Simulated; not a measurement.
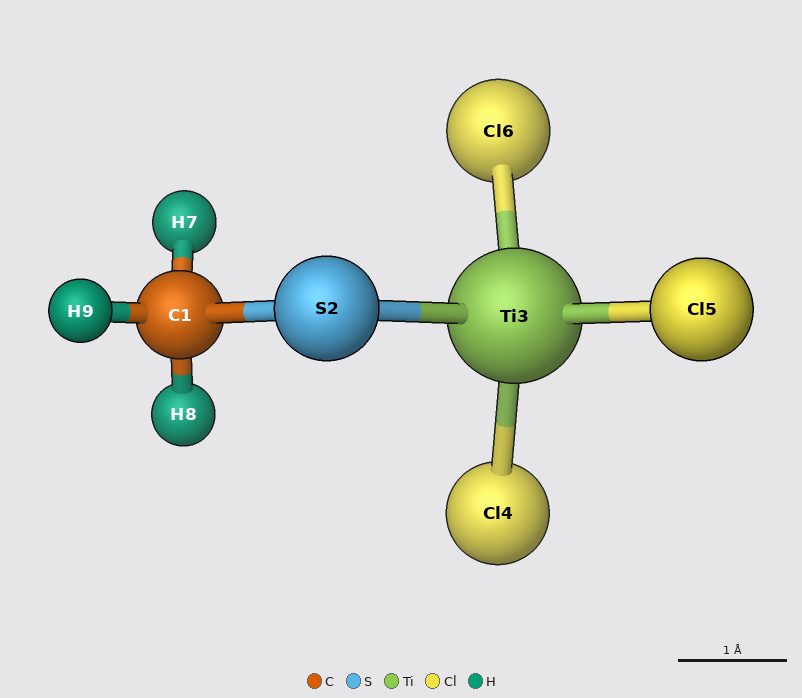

The view is orthographic, and the bar gives the scale. Charge 0, singlet. Computed geometry: PBE0-D4/def2-TZVP optimisation.

Give an XYZ file in the frame of the picture: x to the right, y up, z towards the viewer, origin at the mean of the atomic positions.

```xyz
9
CH3Cl3STi
C   -1.60   0.01   0.16
S   -0.23   0.07   1.36
Ti   1.51   0.00  -0.03
Cl   1.36  -1.84  -1.20
Cl   3.25   0.06   1.26
Cl   1.36   1.72  -1.36
H   -1.56   0.87  -0.51
H   -1.57  -0.92  -0.41
H   -2.52   0.04   0.73
```

Cost: a run of the PBE0-D4/def2-TZVP relaxation behind this (9 atoms in its input) took 28 s (wall time) on 8 threads of Arm Neoverse V2. The host was shared, and the program was a development build.
